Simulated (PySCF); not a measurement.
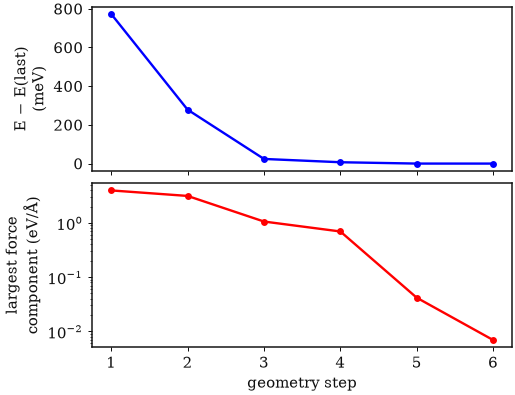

History of a geometry optimisation. The start has point group C2v, which is kept. A held symmetry can leave a saddle point.

System: S2W molecule (charge +1), multiplicity 2.
Method: PySCF 2.14.0, UKS-based PBE0, W def2-SVP with ECP60, S def2-SVP; non-relativistic Hamiltonian with scalar-relativistic core potentials; density fitting.

**How did the optimisation end?**

The optimisation met its thresholds at geometry 6, counting the start as the first. The energy fell by about 770 meV from the first step to the last. The largest force component goes from about 4 eV/Å at the start to 7 × 10⁻³ eV/Å at the end.

Timing: the PySCF run behind this (3 atoms in its input) took 6.8 s of wall time on 4 threads (processor not recorded).
